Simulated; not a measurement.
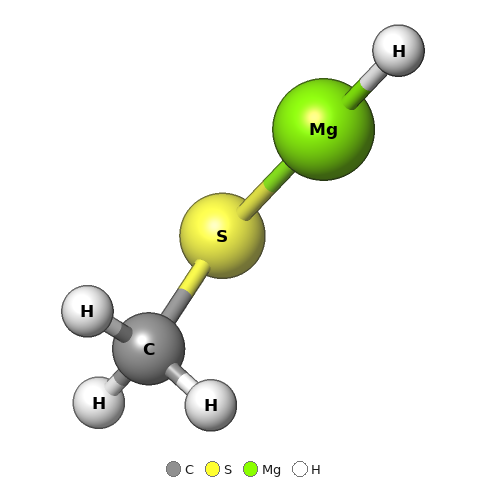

The geometry was computed by an optimisation with PBE0-D4/def2-TZVP.

What is the molecular formula?

Answer. CH₄MgS, 7 atoms: 1 carbon, 4 hydrogen, 1 magnesium and 1 sulfur.

Which point group does it belong to?

Answer. Cs.

How many atoms are distinct by symmetry?

Answer. 6: 1 C, 1 S, 1 Mg, 2 H, 1 H, 1 H.

Give a SMILES string for it.

Answer. C[S][MgH]

How many bonds of each kind are drawn?

Answer. 3 C–H, 1 C–S, 1 Mg–S, 1 Mg–H.

The parts below concern this one geometry. Atoms keep their numbers from picture to picture.

Geometry

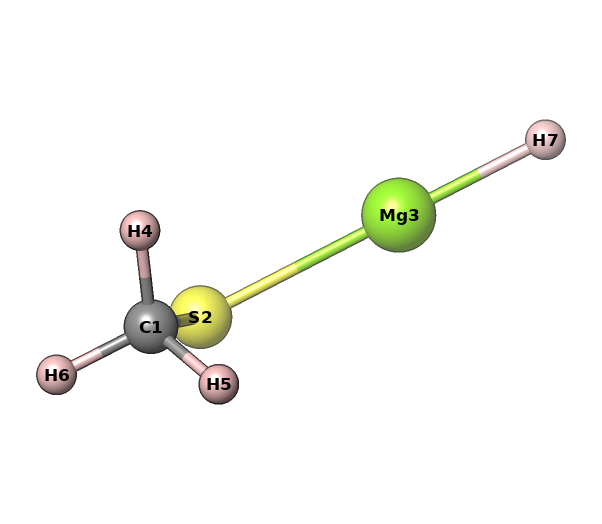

S2 lies behind C1. The molecule seen a little off the C1–S2 bond, C1 in front. Depth is shown by fading: the farther an atom, the more it takes the colour of the background.

What is the torsion angle H4–C1–S2–Mg3? The sign is positive where the front bond must turn clockwise to cover the back bond.

Answer. 62°, synclinal (gauche).

Dipole moment

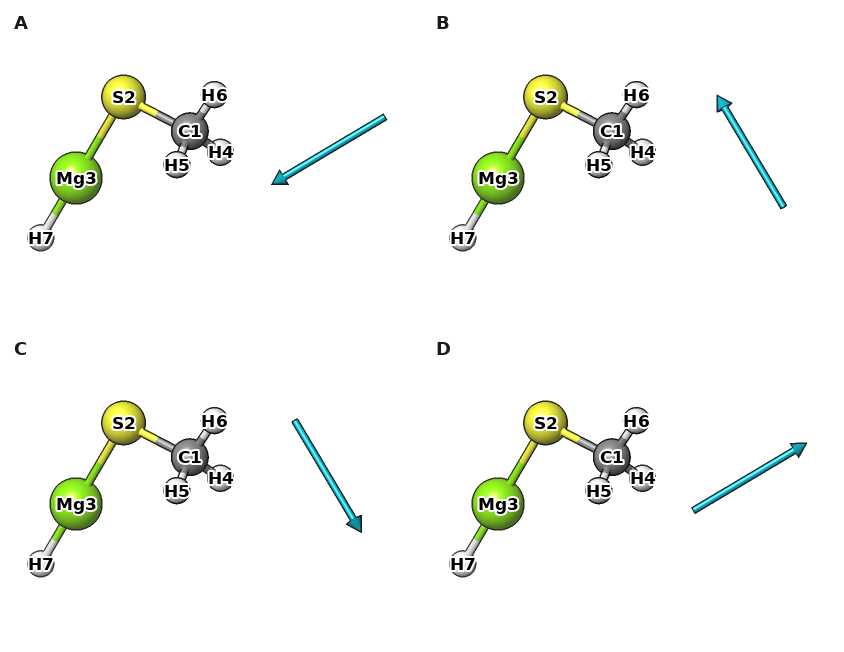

The same molecule four times, each with an arrow. Level of theory: RKS PBE-D4/def2-TZVPP.

Which arrow points along the dipole moment, from the negative to the positive end?

Answer. C. The dipole moment is 1.23 D; it points from the side of S2 to the side of H4, H5 (the outermost atoms at the two ends).

Vibrations

Harmonic vibrations computed with RKS PBE0-D4/def2-TZVP at a stationary point of the same level.

List the wavenumbers.

Answer. 15 modes: 65, 117, 316, 316, 437, 720, 958, 971, 1347, 1475, 1480, 1639, 3059, 3143, 3146 cm⁻¹.

Charges

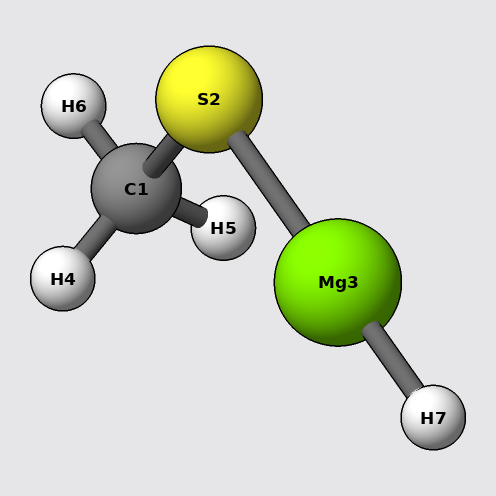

The questions are on Mulliken charges. Method: RKS PBE0-D4/def2-TZVP.

Which atom carries the highest charge (most positive or least negative)?

Answer. Mg3 (0.48 e).

And the lowest?

Answer. S2 (−0.42 e).

Give the Mulliken charges atom by atom.

| atom | value (e) |
| --- | --- |
| C1 | −0.36 |
| S2 | −0.42 |
| Mg3 | 0.48 |
| H4 | 0.14 |
| H5 | 0.14 |
| H6 | 0.15 |
| H7 | −0.12 |

Mulliken values depend strongly on the basis set and can even reverse the polarity of a bond.

Wall times with 7 atoms in the input: PBE-D4/def2-TZVPP single point, 1.6 s; PBE0-D4/def2-TZVP relaxation, 10 s; PBE0-D4/def2-TZVP vibrational analysis, 47 s. They ran on 2 threads of AMD EPYC 7R13. Launch command: `dft run in.yaml --threads 2 --pin off --events-out ev --progress --plain --max-ram 32768MiB --backend cpu`. The times give a sense of scale, and aren't a controlled comparison. The hosts were shared, so the times are rough. The program was a development build.
